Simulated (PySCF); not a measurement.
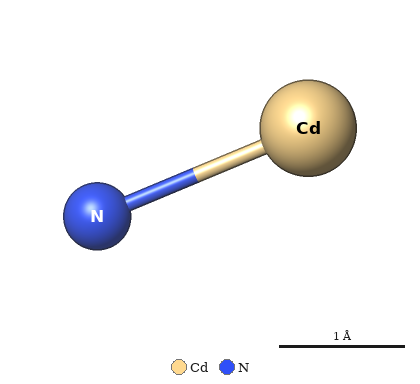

A diatomic species, drawn at its r2SCAN/STO-3G (UKS) bond length. State: charge +1, triplet. Singly occupied orbitals: π↑↑. Program: PySCF 2.14.0; non-relativistic.

Give the equilibrium distance, the harmonic wavenumber and the dissociation energy to ground-configuration atoms with PBE/STO-3G (UKS); PBE0/STO-3G (UKS); r2SCAN/STO-3G (UKS).

The species is CdN⁺.

| level | r_e (Å) | ω_e (cm⁻¹) | D_e (eV) |
| --- | --- | --- | --- |
| PBE/STO-3G (UKS) | 1.783 | 720 | 3.48 |
| PBE0/STO-3G (UKS) | 1.848 | 583 | 2.37 |
| r2SCAN/STO-3G (UKS) | 1.842 | 605 | 2.56 |

The determinant isn't a pure spin state (⟨S²⟩ up to 2.24).
